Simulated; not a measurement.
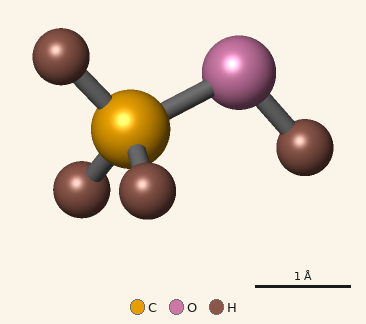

Starting structure of CH₄O. The picture is a ball-and-stick view, seen at a tilt.

Method: RKS PBE0-D4/def2-TZVP.

Input
```yaml
crystal:
  periodic: [false, false, false]
  atoms:
    - {symbol: C, position_ang: [-0.512573, 0.183841, 0.481698]}
    - {symbol: O, position_ang: [0.852124, 0.226938, 0.335457]}
    - {symbol: H, position_ang: [-0.927692, -0.844421, 0.453122]}
    - {symbol: H, position_ang: [-1.058606, 0.751628, -0.299231]}
    - {symbol: H, position_ang: [-0.813447, 0.616641, 1.452321]}
    - {symbol: H, position_ang: [1.105030, -0.207748, -0.636000]}
basis:
  gaussian: {orbitals: def2-TZVP}
hamiltonian: {xc: pbe0, dispersion: d4}
relax: {f_tol: 0.005, max_steps: 200}
```

Command:
```bash
dft run in.yaml --threads 2 --pin off --events-out ev --progress --plain --max-ram 5222MiB
```

What does the optimiser find from here?

The largest move after the best rigid fit is that of H6, 0.093 Å. Largest moves by element: H 0.093 Å, O 0.042 Å, C 0.035 Å. Near-neighbour distances that change, for instance: O2–H6 1.094 → 0.959 Å, C1–O2 1.373 → 1.409 Å, C1–H5 1.105 → 1.090 Å, C1–H3 1.109 → 1.097 Å. Among the angles between lasting bonds that change: O2–C1–H5 110.6° → 107.0°, H3–C1–H4 105.8° → 108.6°. The energy falls by 0.394 eV in 6 geometry steps. The largest force component goes from 4 to 0.00012 eV/Å. The run took 8 s on 2 threads of Intel Xeon Platinum 8259CL @ 2.50GHz (shared host).

Step by step:

```tsv
step	E − E(0), eV	largest force component, eV/Å
0	0.0000	4.0187
1	-0.3500	1.6372
2	-0.3860	0.8018
3	-0.3910	0.2197
4	-0.3937	0.0165
5	-0.3937	0.0072
6	-0.3937	0.0001
```

Final geometry:

```xyz
6

C    -0.5383    0.1722    0.4610
O     0.8606    0.2106    0.2973
H    -0.9323   -0.8517    0.4534
H    -1.0650    0.7564   -0.3039
H    -0.7584    0.6123    1.4341
H     1.0781   -0.1729   -0.5546
```

The end point in the same view:

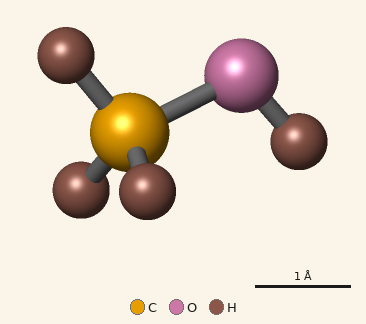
